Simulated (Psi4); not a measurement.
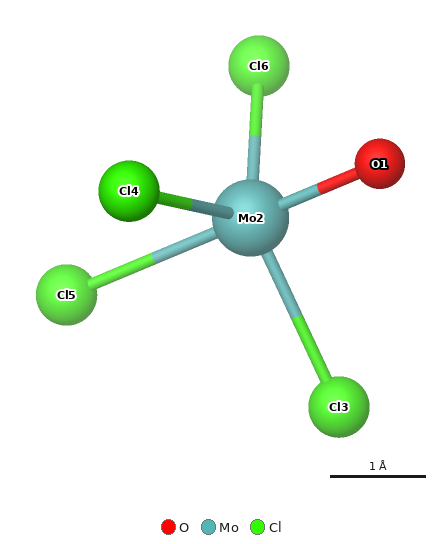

**Figure 1.** The structure (ball-and-stick view, seen at a tilt; atoms are numbered from 1 in the order of the input). Sticks mark near contacts.

# MoCl$_{4}$O (charge +1): single-point calculation

System: MoCl$_{4}$O, charge +1, multiplicity 2.
Method: MP2/def2-SVP, UHF (Psi4 1.11).

The run did not end well. The geometry is that of the parent species in another charge or spin state. The geometry comes from this level: PBE0-D4/def2-TZVP.

Input file (job.py)
```python
import psi4

psi4.set_memory(2200000000)
psi4.set_num_threads(1)
psi4.core.set_output_file('output.dat', False)

geom = psi4.geometry("""
1 2
O
Mo 1 1.666553
Cl 2 2.233088 1 92.75295
Cl 2 2.232992 1 92.76733 3 119.95731
Cl 2 2.373736 4 87.27718 1 -179.95609
Cl 2 2.233276 1 92.71211 3 -120.03774
symmetry c1
""")

psi4.set_options({
    'reference': 'uhf',
    'puream': True,
    'e_convergence': 1e-09,
    'd_convergence': 1e-08,
    'scf_type': 'pk',
    'num_frozen_docc': 21,
    'mp2_type': 'conv',
    'maxiter': 100,
    'soscf': True,
    'soscf_start_convergence': 0.001,
})

e = psi4.energy("mp2/def2-SVP")
print(f'mp2/def2-SVP energy: {e:.10f} Eh')
```

Machine: 1 thread of Intel Xeon @ 2.50GHz (Skylake/Cascade Lake), 16 GiB of memory available, shared host.

Command:
```bash
python job.py
```

The program's output
```
=> Loading Basis Set <=

    Name: DEF2-SVP
    Role: ORBITAL
    Keyword: BASIS

    !!!  WARNING: ECP capability is in beta. Please check occupations closely.  !!!

         ---------------------------------------------------------
                                   SCF
                              UHF Reference
                        1 Threads,   2098 MiB Core
         ---------------------------------------------------------

  ==> Geometry <==

    Molecular point group: c1
    Full point group: C1

    Geometry (in Angstrom), charge = 1, multiplicity = 2:

       Center              X                  Y                   Z               Mass
    ------------   -----------------  -----------------  -----------------  -----------------
         O            0.000175590555    -0.000076714141    -1.932796745938    15.994914619570
         MO           0.000175590555    -0.000076714141    -0.266243745938    97.905404820000
         CL           0.000175590555    -2.230587540555    -0.158989519946    34.968852682000
         CL           1.932578588905     1.113677773085    -0.158434348314    34.968852682000
         CL          -0.002329426418     0.000576824085     2.107490842317    34.968852682000
         CL          -1.930996685453     1.116582816184    -0.160570542668    34.968852682000

  Running in c1 symmetry.

  Rotational constants: A =      0.03472  B =      0.03470  C =      0.03230 [cm^-1]
  Rotational constants: A =   1040.95304  B =   1040.31250  C =    968.24970 [MHz]
  Nuclear repulsion =  614.411566815787182

  Charge       = 1
  Multiplicity = 2
  Electrons    = 89
  Nalpha       = 45
  Nbeta        = 44

  ==> Algorithm <==

  SCF Algorithm Type is PK.
  DIIS enabled.
  MOM disabled.
  Fractional occupation disabled.
  Guess Type is SAD.
  Energy threshold   = 1.00e-09
  Density threshold  = 1.00e-08
  Integral threshold = 1.00e-12

  ==> Primary Basis <==

  Basis Set: DEF2-SVP
    Blend: DEF2-SVP
    Number of shells: 49
    Number of basis functions: 117
    Number of Cartesian functions: 127
    Spherical Harmonics?: true
    Max angular momentum: 3

  Core potential: DEF2-SVP
    Number of shells: 4
    Number of ECP primitives: 14
    Number of ECP core electrons: 28
    Max angular momentum: 3

  ==> Integral Setup <==

  Using in-core PK algorithm.
   Calculation information:
      Number of atoms:                   6
      Number of AO shells:              49
      Number of primitives:            103
      Number of atomic orbitals:       127
      Number of basis functions:       117

      Integral cutoff                 1.00e-12
      Number of threads:                 1

  Performing in-core PK
  Using 47658312 doubles for integral storage.
  We computed 561275 shell quartets total.
  Whereas there are 750925 unique shell quartets.

  ==> DiskJK: Disk-Based J/K Matrices <==

    J tasked:                  Yes
    K tasked:                  Yes
    wK tasked:                  No
    Memory [MiB]:             1573
    Schwarz Cutoff:          1E-12

  Minimum eigenvalue in the overlap matrix is 7.2822837796E-03.
  Reciprocal condition number of the overlap matrix is 1.8017302238E-03.
    Using symmetric orthogonalization.

  ==> Pre-Iterations <==

  SCF Guess: Superposition of Atomic Densities via on-the-fly atomic UHF (no occupation information).

   -------------------------
    Irrep   Nso     Nmo
   -------------------------
     A        117     117
   -------------------------
    Total     117     117
   -------------------------

  ==> Iterations <==

                        Total Energy        Delta E     RMS |[F,P]|

   @UHF iter SAD: -1978.68935034230708   -1.97869e+03   0.00000e+00
   @UHF iter   1: -1978.62636382065511    6.29865e-02   1.00813e-02 ADIIS/DIIS
   @UHF iter   2: -1975.45256140175229    3.17380e+00   2.63444e-02 ADIIS/DIIS
   @UHF iter   3: -1979.34946402152491   -3.89690e+00   2.27336e-03 ADIIS/DIIS
   @UHF iter   4: -1979.39191050404202   -4.24465e-02   1.06226e-03 ADIIS/DIIS
   @UHF iter   5: -1979.40528338665604   -1.33729e-02   4.31932e-04 ADIIS/DIIS
   @UHF iter   6: -1979.41378915782434   -8.50577e-03   2.41161e-04 SOSCF, nmicro=5
   @UHF iter   7: -1979.41784741778406   -4.05826e-03   1.51948e-04 SOSCF, nmicro=5
   @UHF iter   8: -1979.41581922132877    2.02820e-03   1.41580e-03 SOSCF, nmicro=5
   @UHF iter   9: -1979.43753645933361   -2.17172e-02   3.77008e-04 ADIIS/DIIS
[... 81 lines of further cycles ...]
   @UHF iter  91: -1979.44075621837464   -1.38548e-08   7.55335e-07 SOSCF, nmicro=5
   @UHF iter  92: -1979.44075623225353   -1.38789e-08   4.91176e-07 SOSCF, nmicro=5
   @UHF iter  93: -1979.44075624615152   -1.38980e-08   7.54284e-07 SOSCF, nmicro=5
   @UHF iter  94: -1979.44075626007043   -1.39189e-08   4.90314e-07 SOSCF, nmicro=5
   @UHF iter  95: -1979.44075627401025   -1.39398e-08   7.53378e-07 SOSCF, nmicro=5
   @UHF iter  96: -1979.44075628797282   -1.39626e-08   4.89603e-07 SOSCF, nmicro=5
   @UHF iter  97: -1979.44075630195584   -1.39830e-08   7.52612e-07 SOSCF, nmicro=5
   @UHF iter  98: -1979.44075631596252   -1.40067e-08   4.89036e-07 SOSCF, nmicro=5
   @UHF iter  99: -1979.44075632998874   -1.40262e-08   7.51982e-07 SOSCF, nmicro=5
   @UHF iter 100: -1979.44075634403771   -1.40490e-08   4.88611e-07 SOSCF, nmicro=5

PsiException: Could not converge SCF iterations in 100 iterations.

  Failed to converge.
```

Standard output
```
psi4.driver.p4util.exceptions.SCFConvergenceError: Could not converge SCF iterations in 100 iterations.
```

Outcome

- outcome: not converged
- wall time: 4.4 min
- peak memory: 0.55 GiB

Diagnosis

The run did not converge: “psi4.driver.p4util.exceptions.SCFConvergenceError: Could not converge SCF iterations in 100 iterations.” Its last values are not results.
